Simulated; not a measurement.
# C4H8O2 (charge +1): single-point calculation

C4H8O2, charge +1, multiplicity 2, computed with CCSD/6-31G*, UHF.

The geometry is that of the parent species in another charge or spin state. The geometry comes from this level: PBE0-D4/def2-TZVP.

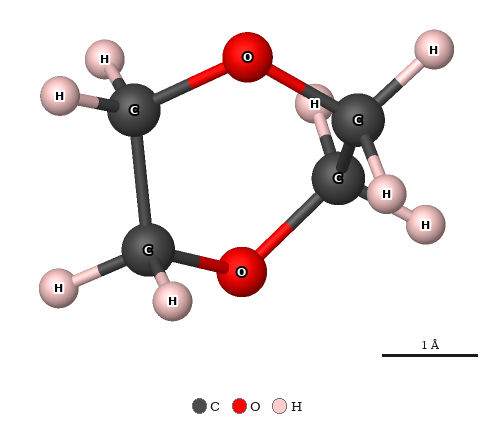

*The structure (ball-and-stick view, seen at a tilt).*

Input file:
```yaml
crystal:
  periodic: [false, false, false]
  atoms:
    - {symbol: C, position_ang: [-0.755110, 0.429840, 1.042560]}
    - {symbol: C, position_ang: [0.745370, 0.276440, 1.099920]}
    - {symbol: O, position_ang: [1.198590, -0.767220, 0.258360]}
    - {symbol: C, position_ang: [0.360900, -0.984650, -0.861440]}
    - {symbol: C, position_ang: [-0.351150, 0.278370, -1.281020]}
    - {symbol: O, position_ang: [-1.198450, 0.767440, -0.258360]}
    - {symbol: H, position_ang: [-1.233510, -0.501870, 1.375790]}
    - {symbol: H, position_ang: [-1.077050, 1.229830, 1.714480]}
    - {symbol: H, position_ang: [1.223490, 1.225060, 0.817880]}
    - {symbol: H, position_ang: [1.059510, 0.033660, 2.118500]}
    - {symbol: H, position_ang: [0.993260, -1.347710, -1.675930]}
    - {symbol: H, position_ang: [-0.377950, -1.766340, -0.635500]}
    - {symbol: H, position_ang: [0.387970, 1.043080, -1.558370]}
    - {symbol: H, position_ang: [-0.975870, 0.084070, -2.156860]}
basis:
  gaussian: {orbitals: 6-31G_st_-spherical.json}
correlation: {method: ccsd, frozen_orbitals: {C: 1, H: 0, O: 1}}
total_charge: 1
magnetization: {spin_polarized: true, initial_magnetization: 1}
accuracy: high
scf: {omitted_lower_state_checks: [cluster_reference, increment]}
```

Hardware: 1 thread of AMD EPYC (Zen 5), 16 GiB of memory available, shared host.

Launch command:
```bash
dft run in.yaml --threads 1 --pin off --max-ram 3480MiB --events-out events.jsonl --progress --plain --runs-dir runs
```

Output:
```
Functional definition: HF
  name "HF"
  exchange = exact_x
  correlation = 0
these checks for a lower state are left out or cut short: cluster_reference, increment
2561 factors; integrals over basis functions are off by at most 3.0e-9 eV
mean field evaluation 1: about -8307.0441 eV, gradient 3.0e1 eV
mean field evaluation 2: about -8307.0479 eV, gradient 3.0e1 eV
mean field evaluation 4: about -8311.5193 eV, gradient 3.5e0 eV
mean field evaluation 8: about -8311.7184 eV, gradient 1.6e-1 eV
mean field evaluation 16: about -8312.5517 eV, gradient 5.4e0 eV
mean field evaluation 32: about -8312.8354 eV, gradient 8.8e-5 eV
mean field -8312.83547496 eV, -305.4910690624 hartree, gradient 2.2e-8 eV, S^2 0.763127; 4 other end points of the search recorded, 0 dependent functions left out
6 core orbitals not correlated: weight in the atoms' cores, before any rotation towards them, 1.000 or more for the frozen orbitals, at most 0.000 for the correlated occupied ones
reference -8312.83547496 eV, -305.4910690624 hartree; 18, 17 occupied and 76, 77 virtual orbitals, 2561 factors
second order -22.21858811 eV of doubles, -0.00000000 eV of singles
cycle   1  -23.07057521 eV  change   -8.5e-1 eV  update   1.2e-1
cycle   2  -23.78645147 eV  change   -7.2e-1 eV  update   4.2e-2
cycle   3  -23.96623121 eV  change   -1.8e-1 eV  update   3.4e-2
cycle   4  -24.01159357 eV  change   -4.5e-2 eV  update   2.1e-2
cycle   5  -24.01440432 eV  change   -2.8e-3 eV  update   1.8e-2
cycle   6  -24.02693210 eV  change   -1.3e-2 eV  update   1.4e-2
cycle   7  -24.02943967 eV  change   -2.5e-3 eV  update   1.3e-2
cycle   8  -24.04534961 eV  change   -1.6e-2 eV  update   1.2e-2
cycle   9  -24.06083692 eV  change   -1.5e-2 eV  update   9.4e-3
cycle  10  -24.07134732 eV  change   -1.1e-2 eV  update   5.8e-3
cycle  11  -24.07771298 eV  change   -6.4e-3 eV  update   2.8e-3
cycle  12  -24.08085246 eV  change   -3.1e-3 eV  update   8.6e-4
cycle  13  -24.08011351 eV  change    7.4e-4 eV  update   4.4e-4
cycle  14  -24.08078654 eV  change   -6.7e-4 eV  update   2.0e-4
cycle  15  -24.08039671 eV  change    3.9e-4 eV  update   1.2e-4
cycle  16  -24.08043922 eV  change   -4.3e-5 eV  update   4.9e-5
cycle  17  -24.08047216 eV  change   -3.3e-5 eV  update   2.7e-5
cycle  18  -24.08051581 eV  change   -4.4e-5 eV  update   1.1e-5
cycle  19  -24.08051266 eV  change    3.2e-6 eV  update   6.4e-6
cycle  20  -24.08051006 eV  change    2.6e-6 eV  update   2.8e-6
cycle  21  -24.08050655 eV  change    3.5e-6 eV  update   2.1e-6
cycle  22  -24.08050599 eV  change    5.7e-7 eV  update   1.6e-6
cycle  23  -24.08050614 eV  change   -1.5e-7 eV  update   1.3e-6
cycle  24  -24.08050621 eV  change   -6.9e-8 eV  update   1.0e-6
cycle  25  -24.08050625 eV  change   -4.2e-8 eV  update   8.0e-7
cycle  26  -24.08050597 eV  change    2.7e-7 eV  update   4.9e-7
cycle  27  -24.08050591 eV  change    6.7e-8 eV  update   3.5e-7
cycle  28  -24.08050604 eV  change   -1.3e-7 eV  update   2.2e-7
cycle  29  -24.08050628 eV  change   -2.4e-7 eV  update   1.4e-7
cycle  30  -24.08050642 eV  change   -1.3e-7 eV  update   9.7e-8
cycle  31  -24.08050651 eV  change   -9.9e-8 eV  update   6.4e-8
cycle  32  -24.08050689 eV  change   -3.7e-7 eV  update   1.4e-7
cycle  33  -24.08050696 eV  change   -7.7e-8 eV  update   4.0e-8
cycle  34  -24.08050699 eV  change   -3.2e-8 eV  update   3.4e-8
cycle  35  -24.08050703 eV  change   -3.1e-8 eV  update   2.4e-8
cycle  36  -24.08050705 eV  change   -2.8e-8 eV  update   2.2e-8
cycle  37  -24.08050708 eV  change   -2.5e-8 eV  update   1.3e-8
cycle  38  -24.08050710 eV  change   -2.0e-8 eV  update   7.9e-9
cycle  39  -24.08050711 eV  change   -9.9e-9 eV  update   5.0e-9
cycle  40  -24.08050711 eV  change   -1.4e-9 eV  update   3.2e-9
Total energy: -8336.91598207 eV, -306.3760113763 hartree
Checks for a lower state left out: cluster_reference, increment
```

Key numbers:

| quantity | value |
| --- | --- |
| outcome | converged |
| total energy | −306.376011 hartree |
| SCF energy | −305.491069 hartree |
| MP2 energy | −306.307587 hartree |
| CCSD energy | −306.376011 hartree |
| correlation energy | −0.884942 hartree |
| basis functions | 100 |
| T1 diagnostic | 0.051 |
| ⟨S²⟩ | 0.763 |
| SCF solution under orbital rotations | stable |
| wall time | 1.7 min |
| peak memory | 1.9 GiB |
